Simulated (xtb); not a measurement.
## PH₃O: energy and gradient calculation

PH₃O, SMILES OP, computed with GFN-FF (xtb 6.7.1 later snapshot).

The geometry comes from this level: GFN2-xTB.

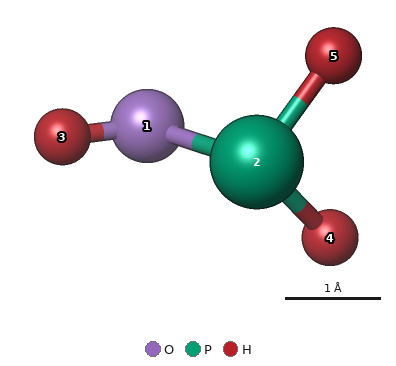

Fig. 1: The input geometry (ball-and-stick view, seen at a tilt; atoms are numbered from 1 in the order of the input).

### The input (coord)
```
$coord
      0.617789264663     -1.017598620850      1.444714519538  o
      0.142806603238      0.444822632476     -1.256781256444  p
      2.085369470308     -2.078490867215      1.436267443761  h
     -2.433003488194     -0.154144959986     -1.440405943974  h
     -0.412961850014      2.805411815574     -0.183794762881  h
$end
```

Run on 1 thread of Arm Neoverse V2, 24 GiB of memory available, shared host.

Run as:
```bash
xtb --grad --gfnff --parallel 1 -- coord > xtb.out 2> xtb.err
```

### Log
```
* xtb version 6.7.1
   ID    Z sym.   atoms
    1    8 o      1
    2   15 p      2
    3    1 h      3-5

           -------------------------------------------------
          |                Calculation Setup                |
           -------------------------------------------------

          program call               : xtb --grad --gfnff --parallel 1 -- coord
          coordinate file            : coord
          omp threads                :                     1

          ==================== Thresholds ====================
          CN  :   150.00000
          rep :   500.00000
          disp:  2500.00000
          HB1 :   250.00000
          HB2 :   450.00000

          Pauling EN used:
          Z : 1  EN :  2.20
          Z : 8  EN :  3.44
          Z :15  EN :  2.19
          electric field strengths (au): 0.000

           -------------------------------------------------
          |           Force Field Initialization            |
           -------------------------------------------------

          distances ...
          ----------------------------------------
          generating topology and atomic info file ...
          pair mat ...
          computing topology distances matrix with Floyd-Warshall algo ...
          making topology EEQ charges ...
          #fragments for EEQ constrain: 1
          ----------------------------------------
          generating topology and atomic info file ...
          pair mat ...
          computing topology distances matrix with Floyd-Warshall algo ...
          making topology EEQ charges ...
          #fragments for EEQ constrain: 1
          rings ...
          # BATM   4
          # H in HB   3

  atom   neighbors  erfCN metchar sp-hybrid imet pi  qest     coordinates
    1  o       2    1.92   0.00         3    0    0  -0.439    0.617789   -1.017599    1.444715
    2  p       3    2.82   0.01         3    0    0   0.163    0.142807    0.444823   -1.256781
    3  h       1    1.01   0.02         0    0    0   0.231    2.085369   -2.078491    1.436267
    4  h       1    0.98   0.00         0    0    0   0.023   -2.433003   -0.154145   -1.440406
    5  h       1    0.98   0.00         0    0    0   0.023   -0.412962    2.805412   -0.183795

          #atoms :   5
          #bonds :   4
          #angl  :   4
          #tors  :   2
          #nmol  :   1
          #optfrag :   1
           -------------------------------------------------
          |                   G F N - F F                   |
          |          A general generic force-field          |
          |                  Version 1.0.3                  |
           -------------------------------------------------
          Number of HB bonds (bound hydrogen)     3
          Number of HB bonds (unbound hydrogen)   0
          Number of XB bonds                      0

 E+G (total)                   0 d,  0 h,  0 min,  0.000 sec
 distance/D3 list               ...        0 min,  0.000 sec (  1.510%)
 non bonded repulsion           ...        0 min,  0.000 sec (  4.654%)
 dCN                            ...        0 min,  0.000 sec (  9.297%)
 EEQ energy and q               ...        0 min,  0.000 sec ( 11.686%)
 D3                             ...        0 min,  0.000 sec (  9.963%)
 EEQ gradient                   ...        0 min,  0.000 sec (  3.329%)
 bonds                          ...        0 min,  0.000 sec ( 10.722%)
 bend and torsion               ...        0 min,  0.000 sec ( 10.442%)
 bonded ATM                     ...        0 min,  0.000 sec (  2.913%)
 HB/XB (incl list setup)        ...        0 min,  0.000 sec ( 22.642%)

         :::::::::::::::::::::::::::::::::::::::::::::::::::::
         ::                     SUMMARY                     ::
         :::::::::::::::::::::::::::::::::::::::::::::::::::::
         :: total energy              -0.455269285114 Eh    ::
         :: gradient norm              0.043950268467 Eh/a0 ::
         ::.................................................::
         :: bond energy               -0.424289616989 Eh    ::
         :: angle energy               0.006261850479 Eh    ::
         :: torsion energy             0.000406754612 Eh    ::
         :: repulsion energy           0.026872323550 Eh    ::
         :: electrostat energy        -0.063449243286 Eh    ::
         :: dispersion energy         -0.001072961877 Eh    ::
         :: HB energy                  0.000000000000 Eh    ::
         :: XB energy                  0.000000000000 Eh    ::
         :: bonded atm energy          0.000001608398 Eh    ::
         :: external energy            0.000000000000 Eh    ::
         :: add. restraining           0.000000000000 Eh    ::
         :: total charge              -0.000000000000 e     ::
         :::::::::::::::::::::::::::::::::::::::::::::::::::::

           -------------------------------------------------
          |                Property Printout                |
           -------------------------------------------------

molecular dipole:
                 x           y           z       tot (Debye)
 q only:        0.209       0.080      -0.567       1.548

           -------------------------------------------------
          | TOTAL ENERGY               -0.455269285114 Eh   |
          | GRADIENT NORM               0.043950268467 Eh/α |
           -------------------------------------------------
########################################################################
[WARNING] Runtime exception occurred
-1- gfnff_setup: Could not read topology file.
########################################################################

------------------------------------------------------------------------
------------------------------------------------------------------------
 total:
 *  cpu-time:     0 d,  0 h,  0 min,  0.002 sec
 * ratio c/w:     0.784 speedup
 SCF:
 *  cpu-time:     0 d,  0 h,  0 min,  0.000 sec
 * ratio c/w:     0.994 speedup
```

### Standard error
```
normal termination of xtb
```

### Summary

```tsv
quantity	value
outcome	converged
total energy	−0.455269 hartree
dispersion energy	−0.001073 hartree
largest force	1.767 eV/Å
dipole moment	1.55 D
peak memory	0.072 GiB
```
